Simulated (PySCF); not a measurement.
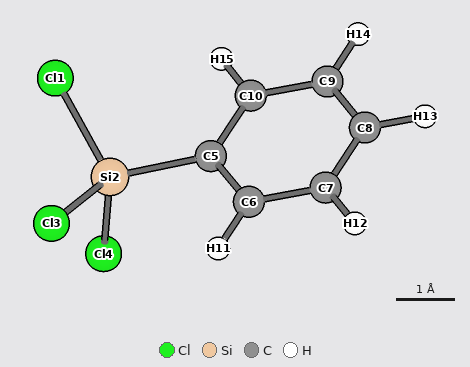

Fig. 1: The input geometry of run A (ball-and-stick view, seen at a tilt; atoms are numbered from 1 in the order of the input).

**What a change does: NMR shielding calculation on C$_{6}$H$_{5}$Cl$_{3}$Si**

System: C$_{6}$H$_{5}$Cl$_{3}$Si, SMILES Cl[Si](Cl)(Cl)c1ccccc1.
Method of run A: GIAO PBE0/pcSseg-2 NMR shielding, non-relativistic, gas phase (PySCF 2.14.0).

The geometry comes from this level: PBE0-D3(BJ)/def2-SVP. Text and figures count atoms from 1; the logs count them from 0 in places.

### The input, run A
```
{"job": {"kind": "nmr", "xc": "PBE0", "basis": "pcSseg-2", "pop": false}, "charge": 0, "multiplicity": 1}
Cl     1.547549     1.930646    -0.041142
Si     0.823883     0.013293     0.069025
Cl     1.677178    -1.113088    -1.420385
Cl     1.431019    -0.764760     1.869719
C     -1.019340     0.008919    -0.091269
C     -1.685108    -1.105914    -0.621498
C     -3.075497    -1.124070    -0.698986
C     -3.812965    -0.027714    -0.253012
C     -3.160507     1.088846     0.268384
C     -1.770351     1.109100     0.347887
H     -1.112568    -1.963490    -0.984494
H     -3.585917    -1.996283    -1.113949
H     -4.903741    -0.041710    -0.316588
H     -3.737150     1.951348     0.610438
H     -1.264335     1.992608     0.745692
```

The first line tells a small driver script what to run in PySCF; the rest is the geometry in Å.

Hardware: 8 threads of Arm Neoverse V2, 24 GiB of memory available, shared host.

### Output (run A)
```
coarse grid: 16112 points
cycle   1  E = -1901.1433781678  dE =  1.497e+00  |g| = 5.099e-01  |ddm| = 3.732e+00
cycle   2  E = -1901.1087386006  dE =  3.464e-02  |g| = 6.463e-01  |ddm| = 2.030e+00
cycle   3  E = -1901.2064047102  dE = -9.767e-02  |g| = 9.953e-02  |ddm| = 1.447e+00
cycle   4  E = -1901.2080210853  dE = -1.616e-03  |g| = 5.893e-02  |ddm| = 2.751e-01
cycle   5  E = -1901.2088937819  dE = -8.727e-04  |g| = 1.619e-02  |ddm| = 8.579e-02
cycle   6  E = -1901.2089573355  dE = -6.355e-05  |g| = 3.716e-03  |ddm| = 2.276e-02
cycle   7  E = -1901.2089600206  dE = -2.685e-06  |g| = 1.586e-03  |ddm| = 6.803e-03
final grid: 141272 points
cycle   8  E = -1901.2261584282  dE = -1.098e-04  |g| = 9.399e-03  |ddm| = 6.420e-02
cycle   9  E = -1901.2261533863  dE =  5.042e-06  |g| = 9.334e-03  |ddm| = 1.618e-02
cycle  10  E = -1901.2261748819  dE = -2.150e-05  |g| = 1.536e-03  |ddm| = 9.014e-03
cycle  11  E = -1901.2261753292  dE = -4.473e-07  |g| = 5.095e-04  |ddm| = 1.668e-03
cycle  12  E = -1901.2261753961  dE = -6.694e-08  |g| = 1.542e-04  |ddm| = 8.684e-04
cycle  13  E = -1901.2261754020  dE = -5.828e-09  |g| = 3.830e-05  |ddm| = 2.060e-04
cycle  14  E = -1901.2261754023  dE = -3.110e-10  |g| = 9.719e-06  |ddm| = 5.170e-05
converged SCF energy = -1901.2261754023

GIAO shielding tensors (ppm)
atom      isotropic    diamagn.    paramagn.     s11        s22        s33       span
  0 Cl     821.240    1149.687    -328.447    698.229    786.935    978.556    280.327
  1 Si     322.379     876.896    -554.516    299.315    326.758    341.066     41.751
  2 Cl     821.092    1149.678    -328.586    699.163    784.688    979.426    280.263
  3 Cl     779.420    1149.299    -369.879    669.639    729.440    939.182    269.543
  4 C       41.154     257.910    -216.756    -47.326     -2.389    173.176    220.502
  5 C       40.381     257.293    -216.912    -76.516     21.258    176.402    252.918
  6 C       46.166     250.978    -204.812    -68.707     31.959    175.245    243.952
  7 C       41.457     250.779    -209.322    -73.956     23.106    175.219    249.175
  8 C       46.215     250.886    -204.671    -68.593     32.002    175.234    243.827
  9 C       40.284     257.314    -217.031    -76.599     21.154    176.295    252.895
 10 H       23.141      33.150     -10.010     18.215     20.738     30.469     12.254
 11 H       23.529      28.164      -4.635     19.897     23.405     27.285      7.389
 12 H       23.465      25.256      -1.791     20.149     23.559     26.687      6.538
 13 H       23.531      28.137      -4.607     19.889     23.409     27.295      7.406
 14 H       23.122      33.147     -10.024     18.139     20.706     30.522     12.383
```

The input of run B differs as follows (lines with − go, lines with + come):
```diff
-"xc": "PBE0"
+"xc": "wB97X-D"
```

How does run B compare with run A?

The total energies belong to different methods, so their difference says nothing on which is more stable or more accurate. The HOMO goes from −7.86 to −9.61 eV. The LUMO goes from −1.40 to 0.32 eV. Of all shieldings, the largest change is that of Cl4, by +8.5 ppm. The functional changes from PBE0 to wB97X-D. The number of SCF iterations is the same. On the same kind of shared host run B took about 1.6 times as long.

### Output (run B)
```
coarse grid: 16112 points
cycle   1  E = -1901.8692078966  dE =  1.800e+00  |g| = 5.288e-01  |ddm| = 3.496e+00
cycle   2  E = -1901.8875006679  dE = -1.829e-02  |g| = 5.216e-01  |ddm| = 2.324e+00
cycle   3  E = -1901.9468753090  dE = -5.937e-02  |g| = 5.722e-02  |ddm| = 1.165e+00
cycle   4  E = -1901.9474676317  dE = -5.923e-04  |g| = 3.775e-02  |ddm| = 1.295e-01
cycle   5  E = -1901.9478206374  dE = -3.530e-04  |g| = 7.474e-03  |ddm| = 5.392e-02
cycle   6  E = -1901.9478378095  dE = -1.717e-05  |g| = 2.463e-03  |ddm| = 1.377e-02
cycle   7  E = -1901.9478393384  dE = -1.529e-06  |g| = 5.290e-04  |ddm| = 4.253e-03
final grid: 141272 points
cycle   8  E = -1901.9820113203  dE = -3.472e-04  |g| = 6.985e-03  |ddm| = 1.329e-01
cycle   9  E = -1901.9820164746  dE = -5.154e-06  |g| = 5.605e-03  |ddm| = 1.922e-02
cycle  10  E = -1901.9820235188  dE = -7.044e-06  |g| = 1.041e-03  |ddm| = 9.920e-03
cycle  11  E = -1901.9820237134  dE = -1.946e-07  |g| = 5.318e-04  |ddm| = 2.336e-03
cycle  12  E = -1901.9820237846  dE = -7.117e-08  |g| = 1.186e-04  |ddm| = 7.691e-04
cycle  13  E = -1901.9820237893  dE = -4.709e-09  |g| = 4.056e-05  |ddm| = 2.110e-04
cycle  14  E = -1901.9820237898  dE = -5.230e-10  |g| = 1.160e-05  |ddm| = 6.979e-05
converged SCF energy = -1901.9820237898

GIAO shielding tensors (ppm)
atom      isotropic    diamagn.    paramagn.     s11        s22        s33       span
  0 Cl     826.763    1149.817    -323.054    703.907    790.170    986.213    282.306
  1 Si     320.136     876.937    -556.801    297.100    325.061    338.247     41.147
  2 Cl     826.680    1149.809    -323.129    704.909    788.009    987.121    282.212
  3 Cl     787.878    1149.383    -361.505    676.672    735.806    951.156    274.483
  4 C       40.178     258.100    -217.923    -51.356     -2.523    174.411    225.767
  5 C       38.654     255.926    -217.271    -81.394     20.725    176.631    258.025
  6 C       44.896     249.216    -204.320    -72.373     31.203    175.859    248.232
  7 C       39.862     248.802    -208.939    -78.246     22.168    175.665    253.910
  8 C       44.946     249.101    -204.156    -72.261     31.246    175.853    248.114
  9 C       38.557     255.953    -217.396    -81.469     20.625    176.515    257.985
 10 H       23.236      33.064      -9.828     18.346     20.787     30.575     12.229
 11 H       23.622      28.627      -5.005     20.000     23.474     27.394      7.394
 12 H       23.540      25.887      -2.347     20.254     23.594     26.774      6.520
 13 H       23.624      28.600      -4.977     19.992     23.477     27.402      7.410
 14 H       23.218      33.065      -9.847     18.271     20.756     30.628     12.357
```

### The two runs side by side

```csv
quantity,run A,run B
outcome,converged,converged
total energy (hartree),−1901.226175,−1901.982024
HOMO (eV),−7.86,−9.61
LUMO (eV),−1.40,0.32
dipole moment (D),2.99,2.98
shielding of Cl1 (ppm),821.2,826.8
shielding of Si2 (ppm),322.4,320.1
shielding of Cl3 (ppm),821.1,826.7
shielding of Cl4 (ppm),779.4,787.9
shielding of C6 (ppm),40.4,38.7
shielding of C8 (ppm),41.5,39.9
shielding of C10 (ppm),40.3,38.6
SCF iterations,14,14
basis functions,458,458
wall time (shared host),2 min,3.1 min
```
